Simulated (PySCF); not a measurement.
# CSe (SMILES [C][Se]) at B2PLYP/STO-6G

Aim: the vertical ionisation energy of CSe at B2PLYP/STO-6G, from 2 runs. The job is set up through a Python script.

The results are computed with PySCF 2.14.0.

13 further runs of the same task are left out: 7 that didn't finish, 6 set aside as unsound or not needed.

## (1) Starting point

CSe has 2 atoms, charge 0, and is taken as a singlet. As SMILES, `[C][Se]`. The shape comes from GFN2-xTB, which is rough for such elements, and wasn't checked as a minimum.

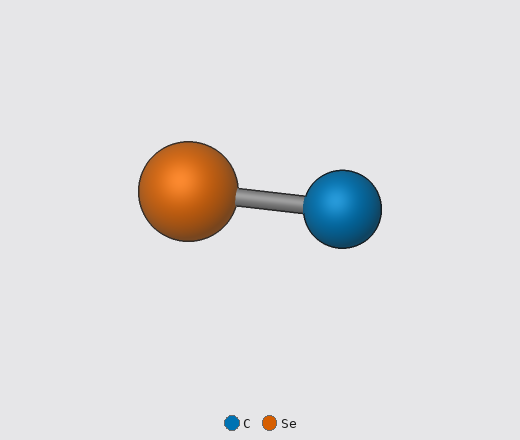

The structure, seen from a chosen angle (carbon blue, selenium orange).

## (2) The energy at B2PLYP/STO-6G

calc.py

```python
from pyscf import gto, dft, mp

mol = gto.Mole()
mol.atom = '''
C      0.000000     0.000000     0.000000
Se     0.000000     0.000000     3.126098
'''
mol.max_memory = 1860
mol.basis = 'sto-6g'
mol.verbose = 3
mol.unit = 'bohr'
mol.build()

ks = dft.RKS(mol)
ks.xc = '0.53*HF + 0.47*B88, 0.73*LYP'
ks.grids.level = 5
ks.conv_tol = 1e-10
ks.kernel()
if not ks.converged:
    ks = ks.newton().run(ks.mo_coeff, ks.mo_occ)

pt = mp.MP2(ks, frozen=10).run()
energy = ks.e_tot + 0.27 * pt.e_corr
print('PT2 part  %.8f' % (0.27 * pt.e_corr))
print('E(%s) = %.9f' % ('B2PLYP', energy))
```

On the command line:

```bash
OMP_NUM_THREADS=1 python calc.py
```

Output:

```text
converged SCF energy = -2426.53198436708
E(RMP2) = -2426.69656643451  E_corr = -0.164582067421016
E(SCS-RMP2) = -2426.69240396611  E_corr = -0.160419599029564
PT2 part  -0.04443716
E(B2PLYP) = -2426.576421525
```

It took 3.6 s on 1 thread of AMD EPYC 7R43 (Zen 3), shared host; peak memory 0.19 GiB.

## (3) The doublet cation at the same level

start.xyz

```xyz
2
CSe
C      0.000000     0.000000     0.000000
Se     0.000000     0.000000     1.654260
```

job.py

```python
from pyscf import gto, dft, mp

mol = gto.M(
    atom='start.xyz',
    verbose=3,
    spin=1,
    basis='sto-6g',
    charge=1,
    max_memory=1860,
)

mf = dft.UKS(mol)
mf.xc = '0.53*HF + 0.47*B88, 0.73*LYP'
mf.grids.level = 5
mf.conv_tol = 1e-10
mf.kernel()
if not mf.converged:
    mf = mf.newton().run(mf.mo_coeff, mf.mo_occ)

pt = mp.MP2(mf, frozen=10).run()
energy = mf.e_tot + 0.27 * pt.e_corr
print('PT2 part  %.8f' % (0.27 * pt.e_corr))
print('E(%s) = %.9f' % ('B2PLYP', energy))
```

On the command line:

```bash
OMP_NUM_THREADS=1 python job.py
```

Output:

```text
WARN: HOMO -0.3962163711907 >= LUMO -0.396216371190701

converged SCF energy = -2426.22355040415  <S^2> = 1.2080279  2S+1 = 2.4149765
E(UMP2) = -2426.36167706035  E_corr = -0.138126656197851
E(SCS-UMP2) = -2426.35490439469  E_corr = -0.131353990540886
PT2 part  -0.03729420
E(B2PLYP) = -2426.260844601
```

Wall time 6 s (1 thread of AMD EPYC 7R43 (Zen 3), shared host); peak memory 0.18 GiB.

## (4) Results

At B2PLYP/STO-6G, 10 core orbitals frozen:

```
                                                                quantity           value
                                               singlet CSe: total energy  -2426.57642 Eh
                                   singlet CSe: dipole moment (SCF part)          0.71 D
                          singlet CSe: HOMO energy (SCF part's orbitals)        -7.11 eV
                          singlet CSe: LUMO energy (SCF part's orbitals)         2.60 eV
                        singlet CSe: HOMO–LUMO gap (SCF part's orbitals)         9.71 eV
                                            doublet cation: total energy  -2426.26084 Eh
doublet cation: HOMO energy (SCF part's orbitals) (highest over α and β)       -17.62 eV
 doublet cation: LUMO energy (SCF part's orbitals) (lowest over α and β)        -9.28 eV
                                                    doublet cation: ⟨S²⟩           1.208
                      vertical ionisation energy (to the doublet cation)        8.587 eV
```

What this shows: The vertical ionisation energy comes to 8.59 eV (829 kJ/mol). The negative HOMO energy of the first species, 7.11 eV, lies 1.47 eV below that difference. In a minimal basis such a difference can be off by several eV, whatever the method. ⟨S²⟩ (doublet cation) is 1.21 where a pure doublet has 0.75: the reference is spin-contaminated.
